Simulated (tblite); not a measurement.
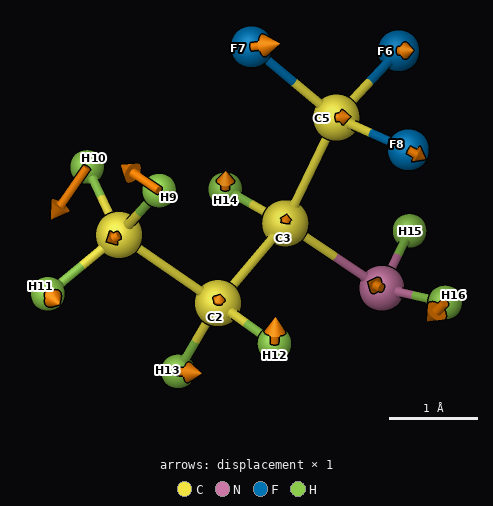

This is a relaxation of C4H8F3N. The starting structure is drawn; orange arrows show the displacements, at their true length. The two geometries are superimposed by the best rigid fit.

A ball-and-stick model, seen from a free direction.

All numbers below come from tblite, GFN2-xTB geometry optimisation, gas phase. 

Q: What happened in the run?

A: The atom that moves furthest after the best rigid fit is an H atom (0.80 Å). By element the largest moves are H 0.80 Å, F 0.41 Å, N 0.24 Å, C 0.20 Å. Some distances before and after: H–N 1.066 → 1.014 Å, C–H 1.130 → 1.086 Å, C–F 1.386 → 1.347 Å, C–C 1.500 → 1.534 Å. Among the angles between lasting bonds that change: C–N–H 102.9° → 111.5°, C–C–H 105.2° → 111.5°, C–C–C 108.9° → 113.5°. Groups turn about C–C by about 25°, C–C by about 20°. The energy falls by 11.6 kcal/mol in 116 geometry steps.
